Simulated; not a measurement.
CH$_{4}$Zn

Input file:

```
crystal:
  periodic: [false, false, false]
  atoms:
    - {symbol: C, position_ang: [-0.167524, -0.414338, -0.557630]}
    - {symbol: Zn, position_ang: [0.314336, 0.700197, 0.960755]}
    - {symbol: H, position_ang: [0.624822, -1.144728, -0.790915]}
    - {symbol: H, position_ang: [-1.092276, -0.982957, -0.364737]}
    - {symbol: H, position_ang: [-0.335887, 0.189009, -1.465006]}
    - {symbol: H, position_ang: [0.698528, 1.588817, 2.171331]}
basis:
  gaussian:
    orbitals: def2-TZVPD
total_charge: 0
hamiltonian:
  xc: pbe0
output:
  forces: true
  orbitals: {seedname: orbitals}
```

Run with:

```sh
dft run input.yaml --threads 2 --pin off --max-ram 5220MiB --events-out events.jsonl --progress --plain --runs-dir runs
```

Geometry: PBE0-D4/def2-SVP.

The calculation used isolated molecule in a Gaussian basis; Kohn-Sham density functional theory, functional PBE0.

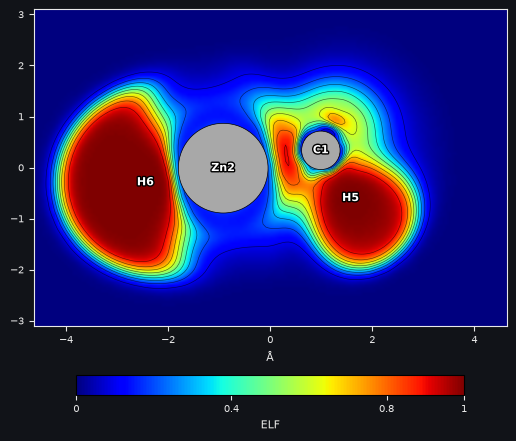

Figure 1. Electron localisation function on the plane of atoms Zn2, C1 and H5. Grey discs cover the atomic cores.

Question: What do the fields say about this system?

Answer:
- The section cuts through C, Zn and H sites.
- C–Zn (1.94 Å): the ELF peaks at about 0.90 in the valence shell of C, 0.7 Å from its nucleus, and is about 0.45 at the midpoint.
- C–H (1.10 Å): the ELF climbs to about 1 towards the hydrogen, as it does in any bond to H: an ordinary covalent bond to hydrogen.
- Zn–H (1.55 Å): the ELF climbs to about 1 towards the hydrogen.

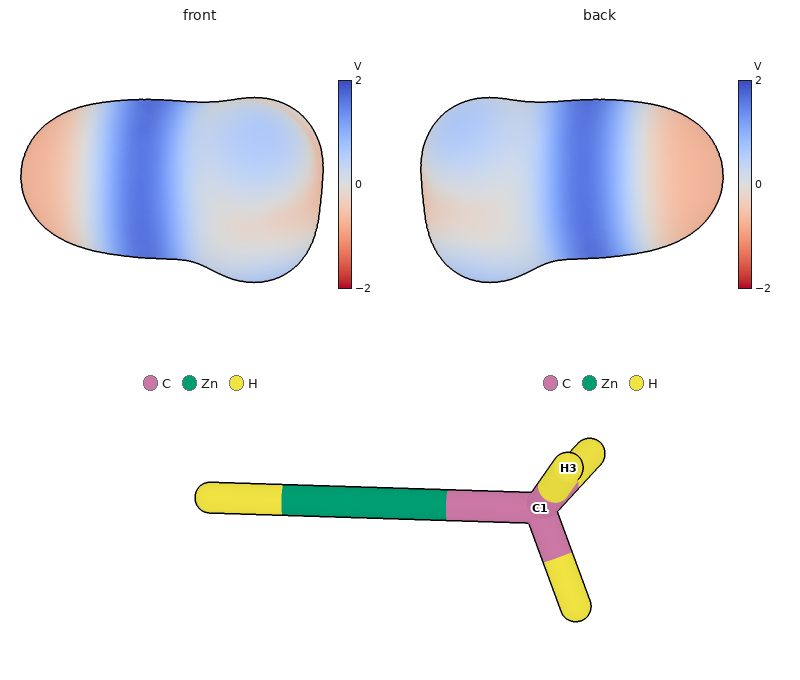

Figure 2. The molecular electrostatic potential painted on the density surface at 0.002 e/bohr³, seen from the front and from behind; red is negative and blue positive. The bare structure is drawn below in the same view.

Question: Describe the electrostatic potential map.

Answer: The most negative region (about −0.6 V) lies over H6, the most positive (about +1.6 V) over Zn2.

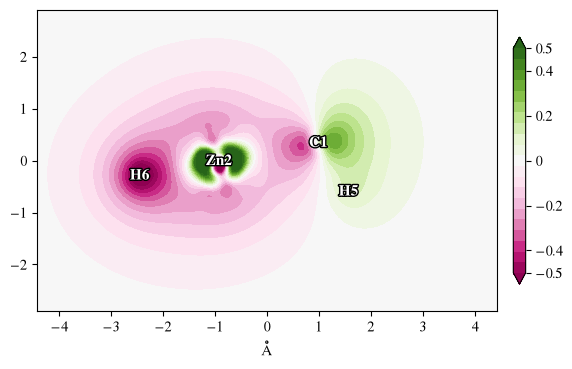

Figure 3. The HOMO−1 on the plane of atoms Zn2, C1 and H5 (values in Å⁻³ᐟ²; the overall sign is arbitrary).

Question: Describe this orbital and give its energy.

Answer: Its weight (Hirshfeld) is mainly on Zn2 (about 60 %), H6 (about 25 %) and C1 (about 10 %). Its energy is −9.29 eV.

The run behind this (6 atoms in its input) took 3.3 s on 2 threads of Arm Neoverse N1. The host was shared, and the program was a development build.
